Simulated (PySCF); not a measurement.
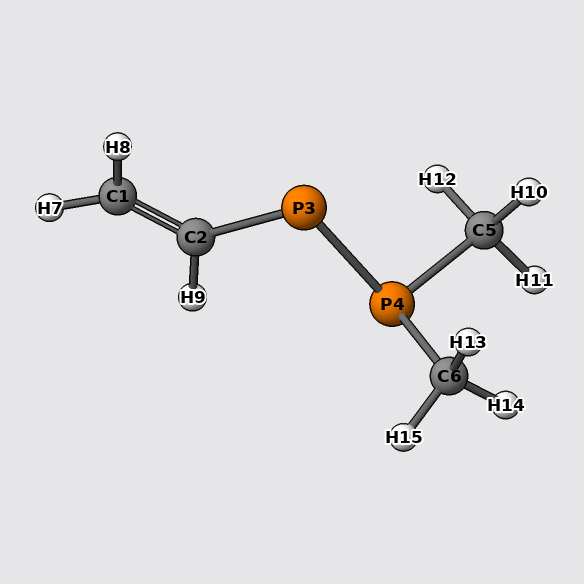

The questions are on isotropic NMR shieldings of the P atoms. Charge −1, singlet. Geometry: a distorted geometry made from a computed GFN2-xTB structure, not a minimum. Method: GIAO PBE0/pcSseg-1 NMR shielding, non-relativistic, gas phase (PySCF 2.14.0).

List the isotropic NMR shieldings of the P atoms.

| atom | σ (ppm) |
| --- | --- |
| P3 | 330.5 |
| P4 | 347.7 |

Time and hardware: the PBE0/pcSseg-1 NMR shielding run behind this took 20 s of wall time on one thread of Intel Xeon Platinum 8375C. Shared host.
